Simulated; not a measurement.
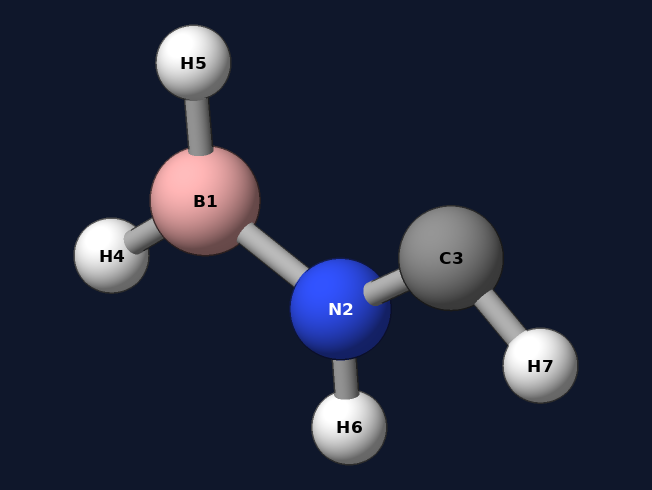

The questions are on Mulliken charges. Computed geometry: PBE0-D4/def2-TZVP optimisation. No frequency run is at hand to confirm it as a minimum. Properties computed with RKS PBE0-D4/def2-TZVP.

Which atom carries the highest charge (most positive or least negative)?

H6 (0.21 e).

And the lowest?

N2 (−0.25 e).

Give the Mulliken charges atom by atom.

```tsv
atom	value (e)
B1	0.04
N2	−0.25
C3	−0.17
H4	0.02
H5	0.05
H6	0.21
H7	0.09
```

Mulliken values depend strongly on the basis set and can even reverse the polarity of a bond.

The PBE0-D4/def2-TZVP run behind this (7 atoms in its input) took 12 s of wall time on 2 threads of Arm Neoverse V1. The host was shared with other jobs. The program was a development build.
